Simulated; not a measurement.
**Geometry relaxation, with input and output: C4H8O2**

System: C4H8O2.
Method: HF/6-31G*, RHF.

The geometry comes from this level: PBE0-D4/def2-TZVP. Figures and captions count atoms from 1; the log counts them from 0 in places.

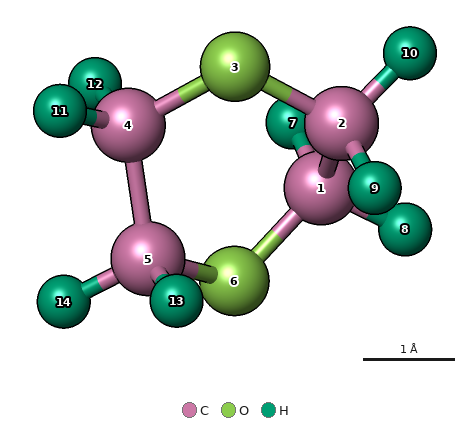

**Figure 1.** The starting structure (ball-and-stick view, seen at a tilt; atoms are numbered from 1 in the order of the input). Bond lengths as drawn: C–C 1.51 Å, C–H 1.09 to 1.10 Å and C–O 1.42 Å.

Results in brief

```tsv
quantity	value
outcome	converged
total energy	−305.814754 hartree
basis functions	106
largest force	0.001 eV/Å
SCF solution under orbital rotations	stable
HOMO	−10.90 eV
LUMO	6.23 eV
dipole moment	0.00 D
hardware	1 thread of Arm Neoverse V1, 24 GiB of memory available, shared host
wall time	21 s
peak memory	0.22 GiB
```

The input
```yaml
crystal:
  periodic: [false, false, false]
  atoms:
    - symbol: C
      position_ang: [-0.755110, 0.429840, 1.042560]
    - symbol: C
      position_ang: [0.745370, 0.276440, 1.099920]
    - symbol: O
      position_ang: [1.198590, -0.767220, 0.258360]
    - symbol: C
      position_ang: [0.360900, -0.984650, -0.861440]
    - symbol: C
      position_ang: [-0.351150, 0.278370, -1.281020]
    - symbol: O
      position_ang: [-1.198450, 0.767440, -0.258360]
    - symbol: H
      position_ang: [-1.233510, -0.501870, 1.375790]
    - symbol: H
      position_ang: [-1.077050, 1.229830, 1.714480]
    - symbol: H
      position_ang: [1.223490, 1.225060, 0.817880]
    - symbol: H
      position_ang: [1.059510, 0.033660, 2.118500]
    - symbol: H
      position_ang: [0.993260, -1.347710, -1.675930]
    - symbol: H
      position_ang: [-0.377950, -1.766340, -0.635500]
    - symbol: H
      position_ang: [0.387970, 1.043080, -1.558370]
    - symbol: H
      position_ang: [-0.975870, 0.084070, -2.156860]
basis:
  gaussian: {orbitals: "6-31G*"}
relax: {f_tol: 0.002}
output: {orbitals: {seedname: orbitals}}
hamiltonian: {xc: hf}
```

Run as:
```bash
dft run molecule.yaml --threads 1 --pin off --max-ram 3480MiB --events-out events.jsonl --progress --plain --runs-dir runs
```

Output
```
The last accepted step is kept in runs//last_step.txt (removed where the run ends without a failure and the disk answers)
Functional definition: HF
  name "HF"
  exchange = exact_x
  correlation = 0
1217 factors; integrals over basis functions are off by at most 3.2e-4 eV
mean field evaluation 1: about -8318.4896 eV, gradient 3.5e1 eV
mean field evaluation 2: about -8318.6060 eV, gradient 3.5e1 eV
mean field evaluation 4: about -8321.5524 eV, gradient 5.0e0 eV
mean field evaluation 8: about -8321.6086 eV, gradient 1.1e-1 eV
mean field -8321.60862381 eV, -305.8134763360 hartree, gradient 1.1e-5 eV, S^2 0.000000; 0 other end points of the search recorded, 0 dependent functions left out
the calculation of the forces begins
reference -8321.60862381 eV, -305.8134763360 hartree; 24, 24 occupied and 82, 82 virtual orbitals, 1217 factors
relax step   1: F+E_penalty+E_count = -8321.60862381 eV  Δ(F+E_penalty+E_count) = +0.000e0 eV  max|allowed force component| = 6.208e-1 eV/Å  Δτ_max = 0.0000 Å  (33 SCF iters, accepted)
these checks for a lower state are left out or cut short: starts, cluster_reference, orbital_swaps, neighbouring_geometries, increment
1217 factors; integrals over basis functions are off by at most 3.1e-4 eV
mean field evaluation 16: about -8321.6395 eV, gradient 1.7e-4 eV
mean field -8321.63954194 eV, -305.8146125564 hartree, gradient 2.3e-5 eV, S^2 0.000000; 0 other end points of the search recorded, 0 dependent functions left out
the calculation of the forces begins
reference -8321.63954194 eV, -305.8146125564 hartree; 24, 24 occupied and 82, 82 virtual orbitals, 1217 factors
relax step   2: F+E_penalty+E_count = -8321.63954194 eV  Δ(F+E_penalty+E_count) = -3.092e-2 eV  max|allowed force component| = 2.365e-1 eV/Å  Δτ_max = 0.0219 Å  (30 SCF iters, accepted)
these checks for a lower state are left out or cut short: starts, cluster_reference, orbital_swaps, neighbouring_geometries, increment
1217 factors; integrals over basis functions are off by at most 3.0e-4 eV
mean field -8321.64326256 eV, -305.8147492868 hartree, gradient 2.2e-5 eV, S^2 0.000000; 0 other end points of the search recorded, 0 dependent functions left out
the calculation of the forces begins
reference -8321.64326256 eV, -305.8147492868 hartree; 24, 24 occupied and 82, 82 virtual orbitals, 1217 factors
relax step   3: F+E_penalty+E_count = -8321.64326256 eV  Δ(F+E_penalty+E_count) = -3.721e-3 eV  max|allowed force component| = 2.407e-2 eV/Å  Δτ_max = 0.0120 Å  (30 SCF iters, accepted)
these checks for a lower state are left out or cut short: starts, cluster_reference, orbital_swaps, neighbouring_geometries, increment
1217 factors; integrals over basis functions are off by at most 3.0e-4 eV
mean field evaluation 32: about -8321.6434 eV, gradient 1.1e-5 eV
mean field -8321.64337645 eV, -305.8147534722 hartree, gradient 1.1e-5 eV, S^2 0.000000; 0 other end points of the search recorded, 0 dependent functions left out
the calculation of the forces begins
reference -8321.64337645 eV, -305.8147534722 hartree; 24, 24 occupied and 82, 82 virtual orbitals, 1217 factors
relax step   4: F+E_penalty+E_count = -8321.64337645 eV  Δ(F+E_penalty+E_count) = -1.139e-4 eV  max|allowed force component| = 9.670e-3 eV/Å  Δτ_max = 0.0054 Å  (24 SCF iters, accepted)
these checks for a lower state are left out or cut short: starts, cluster_reference, orbital_swaps, neighbouring_geometries, increment
1217 factors; integrals over basis functions are off by at most 3.0e-4 eV
mean field -8321.64338439 eV, -305.8147537638 hartree, gradient 6.2e-5 eV, S^2 0.000000; 0 other end points of the search recorded, 0 dependent functions left out
the calculation of the forces begins
reference -8321.64338439 eV, -305.8147537638 hartree; 24, 24 occupied and 82, 82 virtual orbitals, 1217 factors
relax step   5: F+E_penalty+E_count = -8321.64338439 eV  Δ(F+E_penalty+E_count) = -7.935e-6 eV  max|allowed force component| = 3.475e-3 eV/Å  Δτ_max = 0.0010 Å  (20 SCF iters, accepted)
these checks for a lower state are left out or cut short: starts, cluster_reference, orbital_swaps, neighbouring_geometries, increment
1217 factors; integrals over basis functions are off by at most 3.0e-4 eV
mean field -8321.64338583 eV, -305.8147538168 hartree, gradient 2.5e-5 eV, S^2 0.000000; 0 other end points of the search recorded, 0 dependent functions left out
the calculation of the forces begins
reference -8321.64338583 eV, -305.8147538168 hartree; 24, 24 occupied and 82, 82 virtual orbitals, 1217 factors
relax step   6: F+E_penalty+E_count = -8321.64338583 eV  Δ(F+E_penalty+E_count) = -1.444e-6 eV  max|allowed force component| = 1.121e-3 eV/Å  Δτ_max = 0.0003 Å  (19 SCF iters, accepted)
```

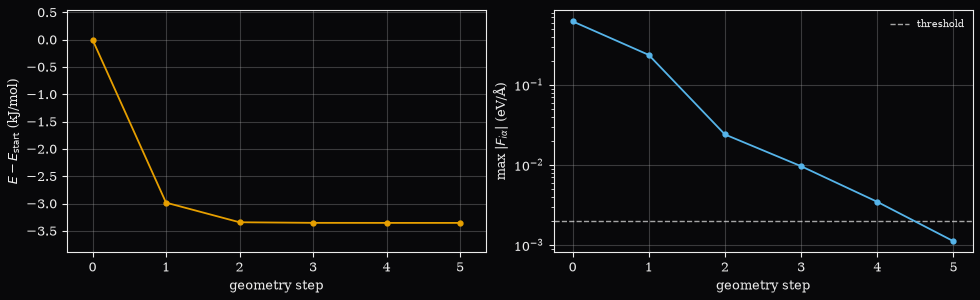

**Figure 2.** Progress of the relaxation, step by step (the first geometry is step 0 here and step 1 in the log).

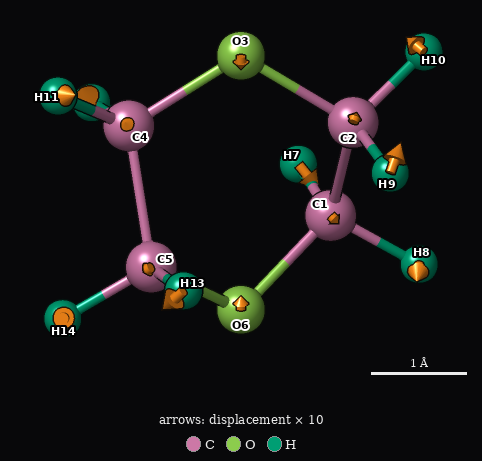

**Figure 3.** The starting structure with the displacements as orange arrows, magnified 10 times (ball-and-stick view, seen at a tilt). The two geometries are laid on each other by the best rigid fit. After 5 geometry steps the energy has fallen by 3.35 kJ/mol. The largest force component goes from 0.62 to 0.0011 eV/Å. The largest moves after the best rigid fit, 0.038 Å, are those of H7, H9, H12 and H13. Largest moves by element: H 0.038 Å, O 0.017 Å, C 0.014 Å. Among the contacts that change: C1–H7 1.099 → 1.087 Å, C1–H8 1.093 → 1.083 Å, C1–O6 1.415 → 1.405 Å, C1–C2 1.509 → 1.517 Å. (Atoms are counted from 1 in the order of the input.)

```
1217 factors; integrals over basis functions are off by at most 3.0e-4 eV
mean field -8321.64338583 eV, -305.8147538168 hartree, gradient 2.5e-5 eV, S^2 0.000000; 1 other end points of the search recorded, 0 dependent functions left out
the calculation of the forces begins
reference -8321.64338583 eV, -305.8147538168 hartree; 24, 24 occupied and 82, 82 virtual orbitals, 1217 factors
Total energy: -8321.64338583 eV, -305.8147538168 hartree
Atom 0 at    -0.757589     0.442749     1.045781 Å, force     0.000161     0.000115    -0.000599 eV/Å
Atom 1 at     0.747800     0.268023     1.110303 Å, force    -0.000247    -0.000437    -0.000731 eV/Å
Atom 2 at     1.184696    -0.758197     0.255321 Å, force    -0.000655     0.000318    -0.000196 eV/Å
Atom 3 at     0.372322    -0.985003    -0.868776 Å, force     0.000133     0.000353     0.000474 eV/Å
Atom 4 at    -0.362520     0.274249    -1.287316 Å, force    -0.000009     0.000047     0.000858 eV/Å
Atom 5 at    -1.184547     0.758404    -0.255393 Å, force     0.000601    -0.000425     0.000185 eV/Å
Atom 6 at    -1.246145    -0.467628     1.384221 Å, force    -0.000932    -0.000590     0.000197 eV/Å
Atom 7 at    -1.070669     1.251100     1.695099 Å, force    -0.000205    -0.000085    -0.000174 eV/Å
Atom 8 at     1.236001     1.202576     0.845197 Å, force     0.000952     0.000648    -0.000175 eV/Å
Atom 9 at     1.053275     0.004975     2.115569 Å, force     0.000133    -0.000036    -0.000211 eV/Å
Atom 10 at     1.015171    -1.329218    -1.669604 Å, force     0.000043    -0.000091     0.000248 eV/Å
Atom 11 at    -0.345484    -1.772528    -0.652962 Å, force    -0.000200    -0.001106     0.000351 eV/Å
Atom 12 at     0.355627     1.037588    -1.576432 Å, force     0.000238     0.001121    -0.000407 eV/Å
Atom 13 at    -0.997940     0.072909    -2.140997 Å, force    -0.000013     0.000167     0.000179 eV/Å
Dipole moment:    -0.000060    -0.000084     0.000029 e Å
```

Trajectory as extended XYZ (Å, eV, eV/Å), 6 frames, from step=1 to step=6
```
14
Properties=species:S:1:pos:R:3:forces:R:3 step=1 energy=-8321.60862
C    -0.7551    0.4298    1.0426   -0.6208   0.0961   0.1501
C     0.7454    0.2764    1.0999    0.6194   0.0154   0.1857
O     1.1986   -0.7672    0.2584   -0.5218   0.3336  -0.1124
C     0.3609   -0.9847   -0.8614    0.2746  -0.5845   0.0097
C    -0.3512    0.2784   -1.2810   -0.2731   0.4745  -0.3447
O    -1.1985    0.7674   -0.2584    0.5215  -0.3346   0.1122
H    -1.2335   -0.5019    1.3758    0.1501   0.3712  -0.1654
H    -1.0771    1.2298    1.7145    0.0939  -0.2673  -0.2385
H     1.2235    1.2251    0.8179   -0.1498  -0.3977   0.0862
H     1.0595    0.0337    2.1185   -0.0905   0.0724  -0.3519
H     0.9933   -1.3477   -1.6759   -0.2020   0.1144   0.2880
H    -0.3780   -1.7663   -0.6355    0.3184   0.2895  -0.0503
H     0.3880    1.0431   -1.5584   -0.3190  -0.2635   0.1295
H    -0.9759    0.0841   -2.1569    0.1991   0.0805   0.3017
14
Properties=species:S:1:pos:R:3:forces:R:3 step=2 energy=-8321.63954
C    -0.7565    0.4369    1.0452   -0.2365   0.0341  -0.0239
C     0.7467    0.2724    1.1063    0.2362  -0.0403   0.0029
O     1.1896   -0.7614    0.2565   -0.1929   0.1231  -0.0424
C     0.3669   -0.9852   -0.8662    0.1251  -0.1908   0.0755
C    -0.3571    0.2760   -1.2853   -0.1248   0.1978  -0.0537
O    -1.1895    0.7616   -0.2565    0.1929  -0.1237   0.0417
H    -1.2413   -0.4814    1.3762    0.0536   0.0841  -0.0256
H    -1.0762    1.2378    1.7042    0.0280  -0.0502  -0.0671
H     1.2313    1.2089    0.8305   -0.0536  -0.0831   0.0290
H     1.0588    0.0212    2.1151   -0.0275   0.0004  -0.0843
H     1.0029   -1.3410   -1.6705   -0.0354   0.0397   0.0705
H    -0.3571   -1.7684   -0.6419    0.0615   0.0778  -0.0272
H     0.3672    1.0409   -1.5649   -0.0615  -0.0789   0.0239
H    -0.9856    0.0819   -2.1486    0.0349   0.0100   0.0808
14
Properties=species:S:1:pos:R:3:forces:R:3 step=3 energy=-8321.64326
C    -0.7575    0.4407    1.0455   -0.0190   0.0133  -0.0160
C     0.7477    0.2695    1.1088    0.0194  -0.0201  -0.0040
O     1.1850   -0.7585    0.2554   -0.0167   0.0108  -0.0032
C     0.3705   -0.9853   -0.8677    0.0237  -0.0068   0.0138
C    -0.3607    0.2751   -1.2866   -0.0241   0.0137   0.0061
O    -1.1849    0.7586   -0.2554    0.0166  -0.0109   0.0034
H    -1.2435   -0.4718    1.3809   -0.0068  -0.0084   0.0083
H    -1.0734    1.2464    1.6964    0.0012   0.0053   0.0052
H     1.2333    1.2039    0.8399    0.0068   0.0116   0.0016
H     1.0560    0.0096    2.1137   -0.0010  -0.0013   0.0074
H     1.0117   -1.3333   -1.6680    0.0028   0.0001  -0.0071
H    -0.3492   -1.7699   -0.6492   -0.0073  -0.0112  -0.0019
H     0.3593    1.0377   -1.5717    0.0073   0.0079  -0.0080
H    -0.9944    0.0772   -2.1420   -0.0029  -0.0041  -0.0057
14
Properties=species:S:1:pos:R:3:forces:R:3 step=4 energy=-8321.64338
C    -0.7575    0.4426    1.0459   -0.0064  -0.0092   0.0004
C     0.7478    0.2683    1.1103    0.0058   0.0078  -0.0062
O     1.1843   -0.7580    0.2553    0.0040  -0.0025   0.0004
C     0.3721   -0.9851   -0.8688   -0.0062  -0.0082   0.0053
C    -0.3623    0.2743   -1.2874    0.0068   0.0097   0.0004
O    -1.1842    0.7582   -0.2553   -0.0039   0.0026  -0.0005
H    -1.2459   -0.4683    1.3841    0.0027   0.0052  -0.0018
H    -1.0716    1.2505    1.6952    0.0020   0.0020   0.0008
H     1.2358    1.2030    0.8447   -0.0026  -0.0055   0.0019
H     1.0542    0.0055    2.1153   -0.0022  -0.0009   0.0017
H     1.0150   -1.3302   -1.6692    0.0008   0.0020  -0.0020
H    -0.3461   -1.7724   -0.6527    0.0042   0.0043  -0.0013
H     0.3563    1.0377   -1.5761   -0.0044  -0.0043   0.0013
H    -0.9978    0.0739   -2.1413   -0.0005  -0.0029  -0.0004
14
Properties=species:S:1:pos:R:3:forces:R:3 step=5 energy=-8321.64338
C    -0.7576    0.4427    1.0457   -0.0010   0.0027  -0.0006
C     0.7478    0.2681    1.1102    0.0013  -0.0025   0.0021
O     1.1847   -0.7582    0.2553   -0.0014   0.0008  -0.0002
C     0.3723   -0.9850   -0.8687    0.0032   0.0002  -0.0005
C    -0.3624    0.2743   -1.2872   -0.0035  -0.0006  -0.0011
O    -1.1846    0.7584   -0.2554    0.0013  -0.0009   0.0003
H    -1.2464   -0.4677    1.3842    0.0015  -0.0004  -0.0001
H    -1.0709    1.2510    1.6949    0.0010  -0.0001   0.0013
H     1.2362    1.2026    0.8451   -0.0015   0.0002  -0.0005
H     1.0535    0.0049    2.1154   -0.0008   0.0008   0.0011
H     1.0152   -1.3294   -1.6694   -0.0007   0.0003  -0.0013
H    -0.3454   -1.7727   -0.6528   -0.0009   0.0014  -0.0002
H     0.3556    1.0378   -1.5764    0.0010  -0.0012   0.0008
H    -0.9980    0.0731   -2.1409    0.0006  -0.0009  -0.0011
14
Properties=species:S:1:pos:R:3:forces:R:3 step=6 energy=-8321.64339
C    -0.7576    0.4427    1.0458    0.0002   0.0001  -0.0006
C     0.7478    0.2680    1.1103   -0.0002  -0.0004  -0.0007
O     1.1847   -0.7582    0.2553   -0.0007   0.0003  -0.0002
C     0.3723   -0.9850   -0.8688    0.0001   0.0004   0.0005
C    -0.3625    0.2742   -1.2873    0.0000   0.0000   0.0009
O    -1.1845    0.7584   -0.2554    0.0006  -0.0004   0.0002
H    -1.2461   -0.4676    1.3842   -0.0009  -0.0006   0.0002
H    -1.0707    1.2511    1.6951   -0.0002  -0.0001  -0.0002
H     1.2360    1.2026    0.8452    0.0010   0.0006  -0.0002
H     1.0533    0.0050    2.1156    0.0001   0.0000  -0.0002
H     1.0152   -1.3292   -1.6696    0.0000  -0.0001   0.0002
H    -0.3455   -1.7725   -0.6530   -0.0002  -0.0011   0.0004
H     0.3556    1.0376   -1.5764    0.0002   0.0011  -0.0004
H    -0.9979    0.0729   -2.1410    0.0000   0.0002   0.0002
```

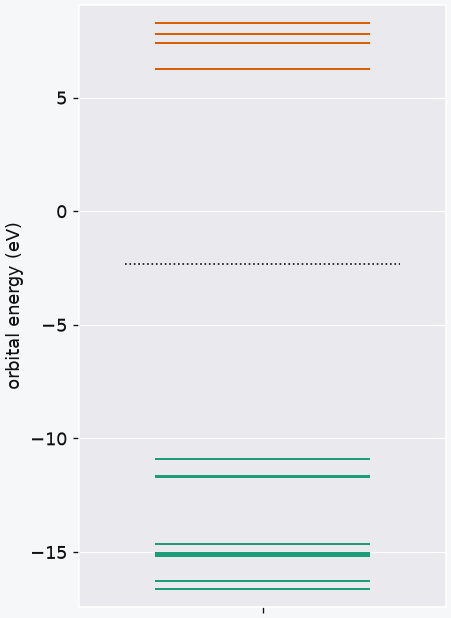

**Figure 4.** Orbital energies near the frontier; the dotted line parts filled from empty levels, and levels within 0.02 eV of each other stand side by side. Highest filled −10.90 eV, lowest empty 6.23 eV, 17.13 eV apart.

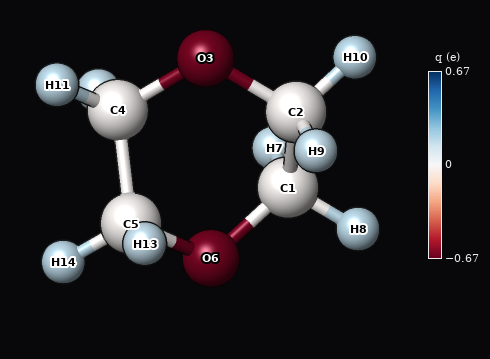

**Figure 5.** Mulliken charges, as the colour of each atom (ball-and-stick view, seen at a tilt; atoms are numbered from 1 in the order of the input). By element: C −0.01, O −0.64 and H +0.16 to +0.18 e.
